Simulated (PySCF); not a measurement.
**Geometry relaxation, with input and output: C₂H₆OSSi**

C₂H₆OSSi, SMILES O=S1C[SiH2]C1, computed with PBE0-D3(BJ)/def2-SVP geometry optimisation, gas phase (PySCF 2.14.0).

It belongs to a series of runs on one base structure; here: C replaced by Si.

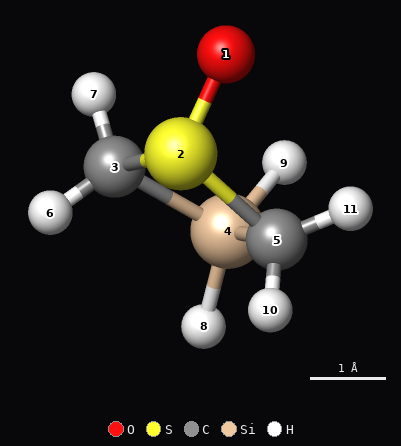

**Figure 1.** The starting structure (ball-and-stick view, seen at a tilt; atoms are numbered from 1 in the order of the input). Bond lengths as drawn: C–H 1.07 to 1.10 Å, C–S 1.87 to 1.88 Å, C–Si 1.88 to 1.94 Å, H–Si 1.47 to 1.49 Å and O–S 1.47 Å.

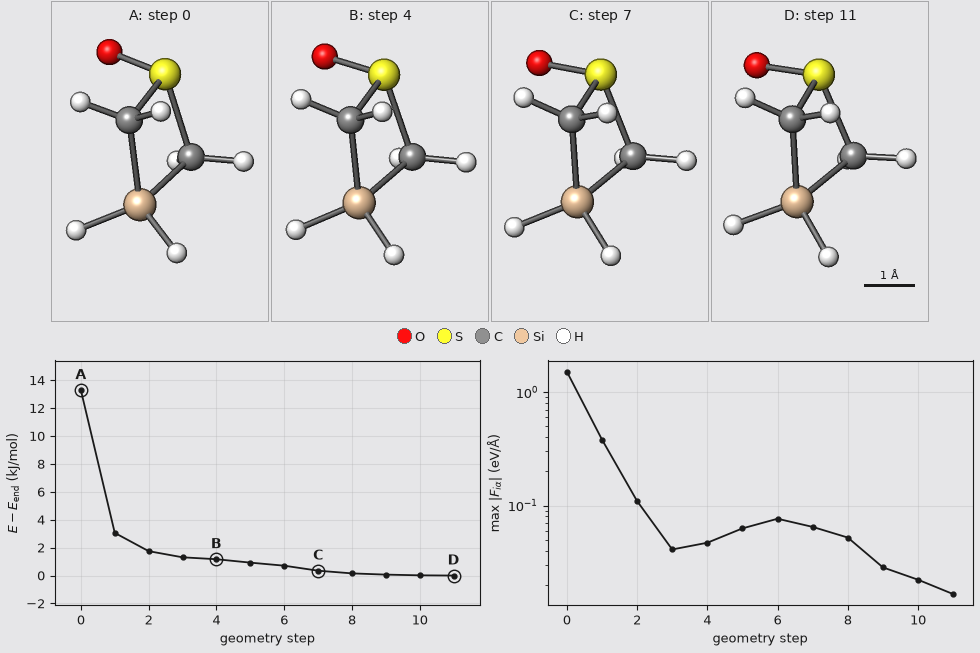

**Figure 2.** Frames of the relaxation (ball-and-stick view, seen at a tilt) above the curves, on which the letters mark them (steps are counted from 0).

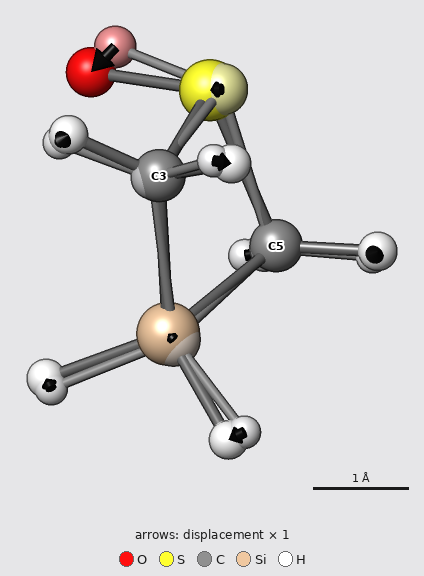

**Figure 3.** Start (faint) and end (solid) with the displacements as black arrows, at true length (ball-and-stick view, seen at a tilt). The two geometries are laid on each other by the best rigid fit. The largest move after the best rigid fit is that of O1, 0.37 Å. Largest moves by element: O 0.37 Å, H 0.21 Å, S 0.14 Å, Si 0.09 Å, C 0.07 Å. Among the contacts that change: C3–Si4 1.936 → 1.896 Å, O1–S2 1.471 → 1.500 Å, C3–H6 1.074 → 1.103 Å, Si4–H8 1.467 → 1.494 Å. Among the angles that change: Si4–C5–H11 117.2° → 122.0°, H8–Si4–H9 114.0° → 109.4°, Si4–C3–H7 118.8° → 122.1°. Over 11 geometry steps the energy falls by 13.3 kJ/mol. The largest force component goes from 1.5 to 0.017 eV/Å. (Atoms are counted from 1 in the order of the input.)

These pictures come from the run below.

### The input
```
{"job": {"xc": "PBE0", "basis": "def2-SVP", "d3": "d3bj", "grid": 1, "shake": 0.01, "kind": "geom"}, "charge": 0, "multiplicity": 1}
O      0.240940    -1.855450     1.517380
S      0.297670    -1.527800     0.084710
C     -1.205480    -0.467390    -0.319910
Si    -0.196760     1.168050    -0.086830
C      1.306420     0.039460    -0.066280
H     -1.510530    -0.693140    -1.324490
H     -1.980640    -0.697230     0.378200
H     -0.281780     2.067200    -1.242720
H     -0.494540     1.825780     1.213260
H      1.883570    -0.003140    -0.964420
H      1.979250     0.117820     0.795430
```

The first line tells a small driver script what to run in PySCF; the rest is the geometry in Å.

Run as:
```bash
OMP_NUM_THREADS=1 python <driver script> task.json out
```

### Log
```
step   0  E = -841.89904592  max force = 0.029609
step   1  E = -841.90294347  max force = 0.007439
step   2  E = -841.90344238  max force = 0.002130
step   3  E = -841.90361039  max force = 0.000796
step   4  E = -841.90366291  max force = 0.000912
step   5  E = -841.90375605  max force = 0.001222
step   6  E = -841.90383927  max force = 0.001486
step   7  E = -841.90397615  max force = 0.001258
step   8  E = -841.90404959  max force = 0.001014
step   9  E = -841.90408319  max force = 0.000551
step  10  E = -841.90410252  max force = 0.000431
step  11  E = -841.90410894  max force = 0.000321
optimisation converged
```

### Trajectory as extended XYZ (Å, eV, eV/Å), 12 frames, from step=0 to step=11
```
11
Properties=species:S:1:pos:R:3:forces:R:3 step=0 energy=-22909.23993
O     0.2409   -1.8555    1.5174   -0.1299  -0.3729   1.4557
S     0.2977   -1.5278    0.0847   -0.0305   0.5697  -1.2392
C    -1.2055   -0.4674   -0.3199    1.5226   0.9022   0.2110
Si   -0.1968    1.1681   -0.0868   -0.6053  -1.1440   0.1352
C     1.3064    0.0395   -0.0663   -0.3497   0.1116   0.8406
H    -1.5105   -0.6931   -1.3245   -0.3740  -0.1500  -0.9140
H    -1.9806   -0.6972    0.3782   -0.8169  -0.3511   0.7386
H    -0.2818    2.0672   -1.2427   -0.0179   0.4562  -0.2645
H    -0.4945    1.8258    1.2133    0.0520   0.1546  -0.0424
H     1.8836   -0.0031   -0.9644    0.6643   0.0196  -1.0304
H     1.9792    0.1178    0.7954    0.0853  -0.1959   0.1094
11
Properties=species:S:1:pos:R:3:forces:R:3 step=1 energy=-22909.34599
O     0.5761   -1.6043    1.5490   -0.0314   0.1398  -0.0730
S     0.6462   -1.3172    0.0793   -0.0438  -0.1906   0.0083
C    -0.9829   -0.5345   -0.3999   -0.3825   0.0232   0.0031
Si   -0.2881    1.2145   -0.2199    0.2211   0.2146   0.0923
C     1.4046    0.3739   -0.1218    0.1913  -0.0062  -0.1565
H    -1.2770   -0.8313   -1.4235    0.0780  -0.0158   0.1243
H    -1.7518   -0.8791    0.3173    0.2041   0.0071  -0.1397
H    -0.4486    2.1548   -1.3708   -0.0762  -0.1079  -0.0579
H    -0.6623    1.9516    1.0209   -0.0660  -0.1000   0.0223
H     2.0199    0.3890   -1.0423   -0.1130   0.0271   0.1499
H     2.0501    0.5420    0.7509    0.0183   0.0087   0.0269
11
Properties=species:S:1:pos:R:3:forces:R:3 step=2 energy=-22909.35956
O     0.5558   -1.5713    1.5540   -0.0175   0.0423   0.0176
S     0.6379   -1.3178    0.0800   -0.0285  -0.0502   0.0368
C    -0.9847   -0.5257   -0.4036   -0.1095   0.0379  -0.0500
Si   -0.2752    1.2183   -0.2158    0.0917   0.0765   0.0580
C     1.4149    0.3683   -0.1246    0.0591   0.0080  -0.0494
H    -1.2727   -0.8287   -1.4231    0.0266   0.0003   0.0029
H    -1.7448   -0.8750    0.3107    0.0471  -0.0340  -0.0028
H    -0.4626    2.1414   -1.3754   -0.0205  -0.0474  -0.0284
H    -0.6700    1.9332    1.0308   -0.0156  -0.0455   0.0090
H     2.0252    0.3840   -1.0423   -0.0242   0.0321   0.0040
H     2.0626    0.5326    0.7485   -0.0087  -0.0202   0.0023
11
Properties=species:S:1:pos:R:3:forces:R:3 step=3 energy=-22909.36413
O     0.5281   -1.5315    1.5729   -0.0167   0.0241   0.0393
S     0.6265   -1.3162    0.0939    0.0219  -0.0222  -0.0168
C    -0.9860   -0.5185   -0.4115    0.0311   0.0103  -0.0120
Si   -0.2627    1.2199   -0.2106   -0.0306  -0.0092   0.0086
C     1.4232    0.3616   -0.1300   -0.0148   0.0071   0.0298
H    -1.2632   -0.8241   -1.4320    0.0128   0.0125  -0.0324
H    -1.7424   -0.8758    0.2994   -0.0379  -0.0230   0.0282
H    -0.4674    2.1302   -1.3766    0.0148   0.0104  -0.0020
H    -0.6702    1.9146    1.0420    0.0159   0.0013   0.0024
H     2.0267    0.3787   -1.0501    0.0009   0.0015  -0.0409
H     2.0737    0.5203    0.7419    0.0027  -0.0128  -0.0041
11
Properties=species:S:1:pos:R:3:forces:R:3 step=4 energy=-22909.36556
O     0.5102   -1.5066    1.5862   -0.0093   0.0049   0.0331
S     0.6206   -1.3169    0.1041    0.0172   0.0118  -0.0147
C    -0.9859   -0.5170   -0.4170    0.0351  -0.0180   0.0147
Si   -0.2587    1.2194   -0.2070   -0.0469  -0.0261  -0.0115
C     1.4247    0.3562   -0.1322   -0.0085  -0.0056   0.0330
H    -1.2536   -0.8206   -1.4408    0.0087   0.0193  -0.0254
H    -1.7460   -0.8779    0.2890   -0.0344  -0.0067   0.0010
H    -0.4618    2.1301   -1.3731    0.0147   0.0217   0.0099
H    -0.6651    1.9083    1.0488    0.0156   0.0102  -0.0011
H     2.0231    0.3716   -1.0560   -0.0042  -0.0057  -0.0292
H     2.0787    0.5124    0.7375    0.0120  -0.0058  -0.0100
11
Properties=species:S:1:pos:R:3:forces:R:3 step=5 energy=-22909.36810
O     0.4725   -1.4602    1.6139    0.0046  -0.0150   0.0028
S     0.6075   -1.3183    0.1274    0.0018   0.0363  -0.0123
C    -0.9856   -0.5148   -0.4296    0.0233  -0.0430   0.0628
Si   -0.2523    1.2174   -0.1971   -0.0294  -0.0299  -0.0410
C     1.4265    0.3431   -0.1347   -0.0034  -0.0223   0.0399
H    -1.2291   -0.8078   -1.4632    0.0104   0.0194  -0.0060
H    -1.7603   -0.8822    0.2589   -0.0185   0.0193  -0.0446
H    -0.4441    2.1372   -1.3585    0.0015   0.0292   0.0229
H    -0.6520    1.8985    1.0644    0.0043   0.0116  -0.0027
H     2.0107    0.3520   -1.0688   -0.0178  -0.0178  -0.0018
H     2.0924    0.4942    0.7266    0.0233   0.0123  -0.0200
11
Properties=species:S:1:pos:R:3:forces:R:3 step=6 energy=-22909.37036
O     0.4435   -1.4311    1.6338    0.0107  -0.0204  -0.0236
S     0.5960   -1.3203    0.1455   -0.0143   0.0381   0.0008
C    -0.9845   -0.5122   -0.4399    0.0047  -0.0406   0.0764
Si   -0.2477    1.2158   -0.1865    0.0058  -0.0135  -0.0512
C     1.4268    0.3307   -0.1344   -0.0029  -0.0270   0.0362
H    -1.2042   -0.7916   -1.4830    0.0128   0.0095   0.0057
H    -1.7772   -0.8834    0.2268   -0.0046   0.0263  -0.0597
H    -0.4276    2.1492   -1.3394   -0.0112   0.0232   0.0245
H    -0.6413    1.8920    1.0792   -0.0056   0.0020   0.0009
H     1.9955    0.3316   -1.0787   -0.0213  -0.0196   0.0121
H     2.1069    0.4784    0.7161    0.0258   0.0220  -0.0221
11
Properties=species:S:1:pos:R:3:forces:R:3 step=7 energy=-22909.37409
O     0.3907   -1.3869    1.6661    0.0125  -0.0154  -0.0539
S     0.5721   -1.3240    0.1770   -0.0300   0.0173   0.0233
C    -0.9815   -0.5048   -0.4588   -0.0151  -0.0103   0.0647
Si   -0.2377    1.2141   -0.1638    0.0542   0.0224  -0.0529
C     1.4269    0.3057   -0.1317   -0.0108  -0.0216   0.0253
H    -1.1503   -0.7561   -1.5189    0.0148  -0.0136   0.0144
H    -1.8119   -0.8802    0.1573    0.0083   0.0212  -0.0493
H    -0.3986    2.1773   -1.2956   -0.0241   0.0079   0.0176
H    -0.6235    1.8770    1.1106   -0.0140  -0.0198   0.0093
H     1.9615    0.2889   -1.0961   -0.0150  -0.0164   0.0200
H     2.1385    0.4482    0.6933    0.0192   0.0283  -0.0184
11
Properties=species:S:1:pos:R:3:forces:R:3 step=8 energy=-22909.37608
O     0.3489   -1.3558    1.6881    0.0096  -0.0109  -0.0465
S     0.5508   -1.3265    0.2006   -0.0265  -0.0009   0.0323
C    -0.9782   -0.4960   -0.4731   -0.0135   0.0160   0.0288
Si   -0.2272    1.2144   -0.1461    0.0521   0.0357  -0.0430
C     1.4271    0.2851   -0.1290   -0.0147  -0.0079   0.0122
H    -1.1034   -0.7288   -1.5437    0.0104  -0.0238   0.0113
H    -1.8382   -0.8720    0.0988    0.0046   0.0090  -0.0199
H    -0.3797    2.2018   -1.2581   -0.0197   0.0001   0.0088
H    -0.6117    1.8598    1.1373   -0.0089  -0.0292   0.0129
H     1.9330    0.2522   -1.1084   -0.0023  -0.0108   0.0119
H     2.1648    0.4249    0.6730    0.0089   0.0226  -0.0088
11
Properties=species:S:1:pos:R:3:forces:R:3 step=9 energy=-22909.37700
O     0.3295   -1.3455    1.6969    0.0055  -0.0084  -0.0208
S     0.5393   -1.3272    0.2108   -0.0104  -0.0108   0.0284
C    -0.9765   -0.4897   -0.4793   -0.0062   0.0263  -0.0045
Si   -0.2202    1.2162   -0.1397    0.0219   0.0233  -0.0276
C     1.4275    0.2755   -0.1277   -0.0098   0.0065   0.0007
H    -1.0801   -0.7190   -1.5529    0.0043  -0.0189   0.0045
H    -1.8506   -0.8631    0.0711   -0.0026   0.0008   0.0028
H    -0.3737    2.2163   -1.2400   -0.0078   0.0003   0.0034
H    -0.6066    1.8467    1.1504    0.0002  -0.0237   0.0116
H     1.9205    0.2326   -1.1130    0.0047  -0.0064   0.0021
H     2.1772    0.4165    0.6628    0.0002   0.0110  -0.0006
11
Properties=species:S:1:pos:R:3:forces:R:3 step=10 energy=-22909.37752
O     0.3284   -1.3519    1.6964    0.0007  -0.0042   0.0031
S     0.5366   -1.3273    0.2109    0.0057  -0.0119   0.0141
C    -0.9765   -0.4861   -0.4798   -0.0037   0.0204  -0.0221
Si   -0.2173    1.2187   -0.1418   -0.0070   0.0018  -0.0100
C     1.4277    0.2748   -0.1276    0.0003   0.0154  -0.0062
H    -1.0773   -0.7216   -1.5523    0.0002  -0.0073  -0.0007
H    -1.8534   -0.8559    0.0684   -0.0051  -0.0019   0.0122
H    -0.3761    2.2235   -1.2368    0.0025   0.0027   0.0018
H    -0.6052    1.8380    1.1533    0.0063  -0.0109   0.0073
H     1.9210    0.2273   -1.1124    0.0045  -0.0039  -0.0030
H     2.1785    0.4196    0.6612   -0.0044  -0.0001   0.0036
11
Properties=species:S:1:pos:R:3:forces:R:3 step=11 energy=-22909.37770
O     0.3313   -1.3579    1.6944   -0.0014   0.0002   0.0062
S     0.5370   -1.3272    0.2088    0.0085  -0.0073   0.0023
C    -0.9773   -0.4848   -0.4800   -0.0043   0.0077  -0.0165
Si   -0.2171    1.2197   -0.1444   -0.0124  -0.0061  -0.0011
C     1.4277    0.2764   -0.1284    0.0047   0.0123  -0.0053
H    -1.0807   -0.7252   -1.5511   -0.0004  -0.0008  -0.0010
H    -1.8531   -0.8525    0.0719   -0.0021  -0.0001   0.0088
H    -0.3783    2.2270   -1.2366    0.0040   0.0035   0.0020
H    -0.6038    1.8328    1.1542    0.0053  -0.0030   0.0031
H     1.9242    0.2276   -1.1117    0.0018  -0.0034  -0.0025
H     2.1763    0.4232    0.6622   -0.0037  -0.0030   0.0039
```

### Results in brief

```csv
quantity,value
outcome,converged
total energy,−841.904109 hartree
dipole moment,3.64 D
point group,Cs
hardware,"1 CPU thread, shared host"
wall time,54 s
peak memory,0.46 GiB
```

Hardware used: one thread of Arm Neoverse V1. The machine was shared with other jobs.
